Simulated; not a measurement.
C₂NSi (SMILES N#CC#[Si]) (doublet)

The calculation's input:

```
crystal:
  periodic: [false, false, false]
  atoms:
    - {symbol: C, position_ang: [0.000000, 0.000000, -0.801387]}
    - {symbol: C, position_ang: [0.000000, 0.000000, 0.542950]}
    - {symbol: "N", position_ang: [0.000000, 0.000000, -1.981633]}
    - {symbol: Si, position_ang: [0.000000, 0.000000, 2.240070]}
basis:
  gaussian:
    orbitals: def2-TZVPD
magnetization:
  spin_polarized: true
  initial_magnetization: 1
hamiltonian:
  xc: {name: PBE0}
output: {forces: true, orbitals: {seedname: orbitals}}
```

Launched as:

```sh
dft run input.yaml --threads 1 --pin off --max-ram 2610MiB --events-out events.jsonl --progress --plain --runs-dir runs
```

Geometry: PBE0-D3(BJ)/pcseg-1.

These are results of isolated molecule in a Gaussian basis; Kohn-Sham density functional theory, functional PBE0, not measurements.

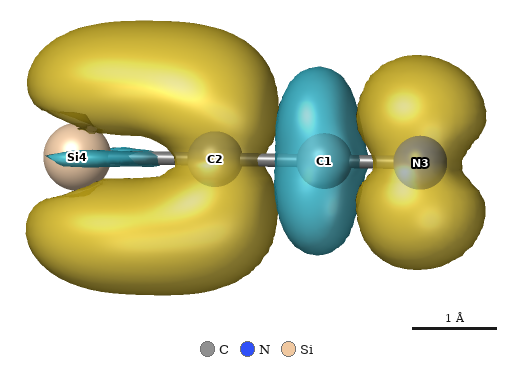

Figure 1. Isosurfaces of the spin density (α minus β) at +0.015 (yellow) and −0.015 e/Å³ (cyan), seen from one side.

Describe the spin distribution.

The unpaired spin (1 electron) lies mostly on C2 (about 0.5), N3 (about 0.3) and Si4 (about 0.2), in electrons by Hirshfeld's partition.

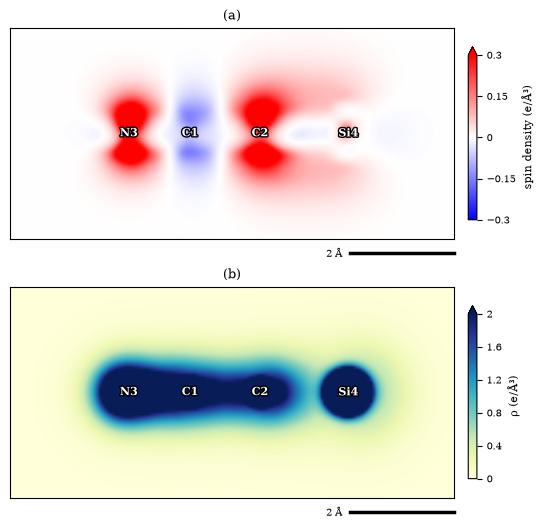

Figure 2. (a) spin density (α minus β); (b) electron density on a plane that holds the molecular axis.

What do the fields say about this system?

- The plane passes through C, N and Si nuclei.
- C–N (1.18 Å): ρ is about 3.5 e/Å³ halfway.
- C–C (1.34 Å): ρ at the midpoint is about 2.2 e/Å³.
- C–Si (1.70 Å): the density is about 1.1 e/Å³ at the midpoint.

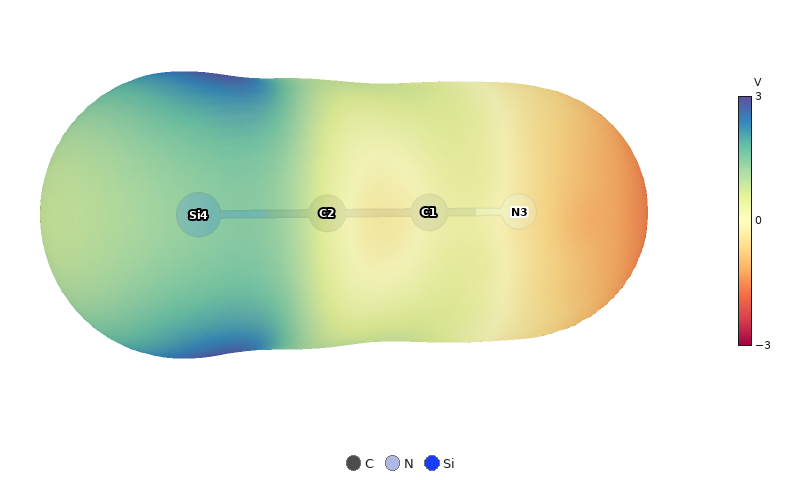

Figure 3. The electrostatic potential painted on the density surface at 0.004 e/bohr³, seen at a tilt; the colour scale runs from red (negative) to blue (positive).

Describe the electrostatic potential map.

The most negative region (about −1.7 V) lies over N3, the most positive (about +2.9 V) over Si4. N3 is a likely acceptor of a hydrogen bond.

The run behind this (4 atoms in its input) took 12 s of wall time on one thread of Intel Xeon 6975P-C (Granite Rapids). The host was shared, so the time is rough. The program was a development build.
